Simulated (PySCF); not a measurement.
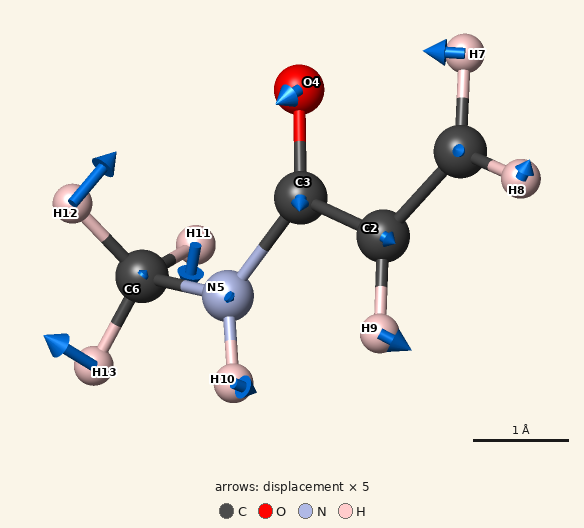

This is a relaxation of C₄H₇NO. The starting structure is drawn; blue arrows show the displacements, magnified 5 times. The two geometries are superimposed by the best rigid fit.

A ball-and-stick model, seen from a free direction.

The start comes from MMFF94s.

The calculation used PBE0-D3(BJ)/def2-SVP geometry optimisation, gas phase in PySCF 2.14.0, density-fitted response routines. 

### Atoms of which element are displaced furthest, and by how much?

Hydrogen: up to 0.16 Å, against 0.07 Å for oxygen.

### Describe the change and its energy.

After 8 geometry steps the energy has fallen by 4.27 kJ/mol. The largest force component goes from 0.55 to 0.012 eV/Å. An H atom moves most after the best rigid fit: 0.16 Å. Largest moves by element: H 0.16 Å, O 0.07 Å, C 0.04 Å, N 0.02 Å. Some distances before and after: C–H 1.082 → 1.096 Å, C–N 1.373 → 1.360 Å, C–C 1.485 → 1.493 Å, C–C 1.339 → 1.333 Å. Among the angles between lasting bonds that change: C–C–H 121.4° → 118.9°, N–C–H 109.3° → 111.8°, H–C–H 109.4° → 107.2°.

Timing: the PBE0-D3(BJ)/def2-SVP geometry optimisation behind this (13 atoms in its input) took 68 s (wall time) on one thread (processor not recorded).
